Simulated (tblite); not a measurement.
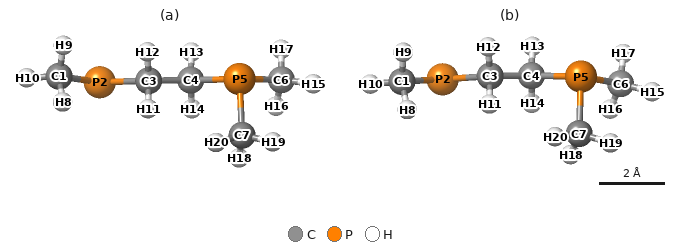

The structure of C$_{5}$H$_{13}$P$_{2}$ (charge −1) before (left) and after (right) a relaxation, at one scale.

Style: ball-and-stick. Shown from a free direction.

Method: GFN2-xTB geometry optimisation, gas phase (tblite). 

**Summarise the run.**

H8 moves most after the best rigid fit: 0.30 Å. By element the largest moves are H 0.30 Å, C 0.19 Å, P 0.13 Å. Some distances before and after: P5–C7 1.829 → 1.854 Å, C3–C4 1.539 → 1.515 Å, P5–C6 1.836 → 1.860 Å, C6–H16 1.108 → 1.089 Å. Bond angles that change, for instance: H18–C7–H19 107.4° → 110.1°, C6–P5–C7 99.8° → 97.3°, P2–C1–H10 109.8° → 107.4°. After 107 geometry steps the energy has fallen by 7.81 kJ/mol.

Time and hardware: the GFN2-xTB geometry optimisation behind this (20 atoms in its input) took 0.64 s of wall time on one thread of AMD EPYC 9R14, with a peak memory of 0.18 GiB. The host was shared, so the time is rough.
